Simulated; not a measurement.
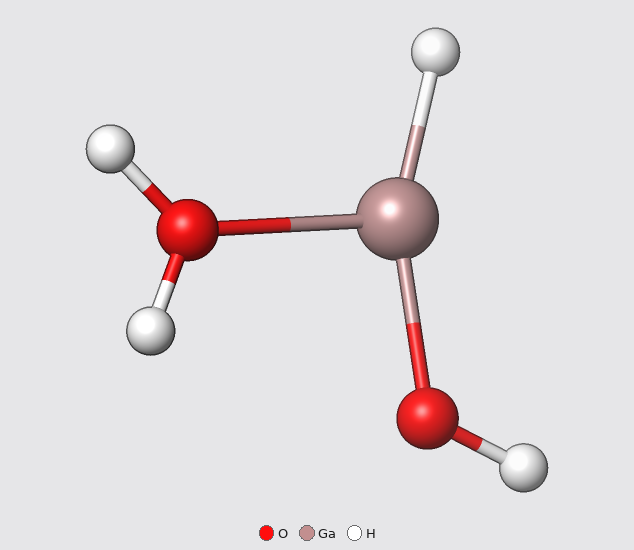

Charge +1, singlet. The computed structure is the end point of a PBE0-D4/def2-TZVP optimisation. No frequency run is at hand to confirm it as a minimum. Method: RKS PBE0-D4/def2-TZVPP.

Question: What is the HOMO energy (Kohn–Sham orbital)?

Answer: −14.58 eV.

Question: What is the HOMO–LUMO gap?

Answer: 8.52 eV.

Question: Give the dispersion correction at this level.

Answer: −6.3 kJ/mol.

Run time: the PBE0-D4/def2-TZVPP run behind this (7 atoms in its input) took 1.8 s on 2 threads of AMD EPYC 7R43. The host was shared, and the program was a development build.
